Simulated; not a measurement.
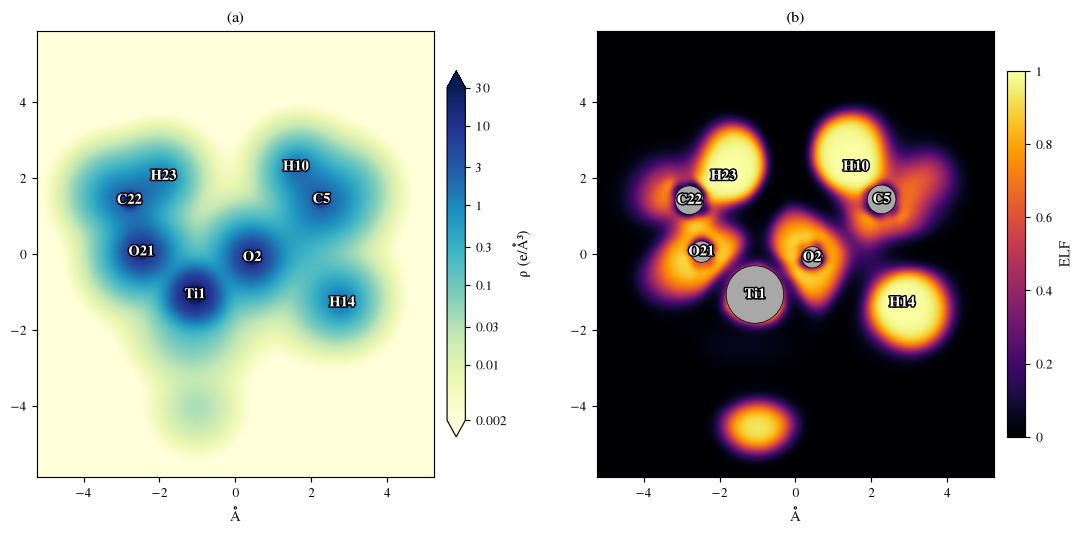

*C7H18O4Ti (Ti(OtBu)(OMe)3). (a) total electron density; (b) ELF on the plane of atoms O2, Ti1 and O21. Grey discs cover the atomic cores in the ELF map.*

Geometry: PBE-D4/def2-SVP.

Computed with an electronic-structure code, RKS PBE0-D4/def2-TZVP.

```xyz
30

Ti   -0.4431    0.3827   -0.9269
O    -0.3841   -0.2389    0.7653
C     0.5555   -0.7441    1.7143
C     1.7844    0.1801    1.7339
C    -0.1460   -0.7594    3.0800
C     0.9532   -2.1643    1.2821
H     2.5451   -0.1768    2.4576
H     2.2470    0.2179    0.7267
H     1.4879    1.2093    2.0218
H    -0.4588    0.2659    3.3615
H     0.5266   -1.1511    3.8697
H    -1.0513   -1.3970    3.0385
H     1.4244   -2.1352    0.2789
H     0.0571   -2.8142    1.2279
H     1.6724   -2.6157    1.9951
O     1.1032   -0.0274   -1.7706
C     1.6267   -0.8070   -2.8050
H     0.8284   -1.3621   -3.3516
H     2.3513   -1.5555   -2.4084
H     2.1706   -0.1728   -3.5426
O    -0.6621    2.1711   -0.8690
C    -0.8532    3.2263    0.0251
H    -0.9803    2.8638    1.0726
H    -1.7607    3.8135   -0.2454
H     0.0146    3.9256    0.0067
O    -1.8269   -0.3590   -1.8142
C    -2.9516   -0.0138   -2.5676
H    -3.8797   -0.4186   -2.1020
H    -2.8834   -0.4352   -3.5969
H    -3.0671    1.0920   -2.6577
```

> Interpret the plot.

Atoms in the plane: Ti, O, C and H. C–O (1.40 Å): the density is about 2.1 e/Å³ at the midpoint, with its minimum of 1.8 e/Å³ about 0.5 Å from C; the ELF peaks at about 0.90 between the atoms, as expected for a shared but strongly polarised pair. Ti–O (1.80 Å): ρ is about 1 e/Å³ halfway; the ELF peaks at about 0.80 in the valence shell of O, 0.5 Å from its nucleus, and drops to about 0.25 between the two atoms. C–H (1.11 Å): the density is about 1.9 e/Å³ at the midpoint; the ELF climbs to about 1 towards the hydrogen, as it does in any bond to H; an ordinary covalent bond to hydrogen.

The PBE0-D4/def2-TZVP single point behind this (30 atoms in its input) took 29 s (wall time) on 4 threads of Arm Neoverse V2. Command: `dft run in.yaml --threads 4 --pin off --events-out ev --progress --plain --max-ram 6963MiB`. The host was shared, and the program was a development build.
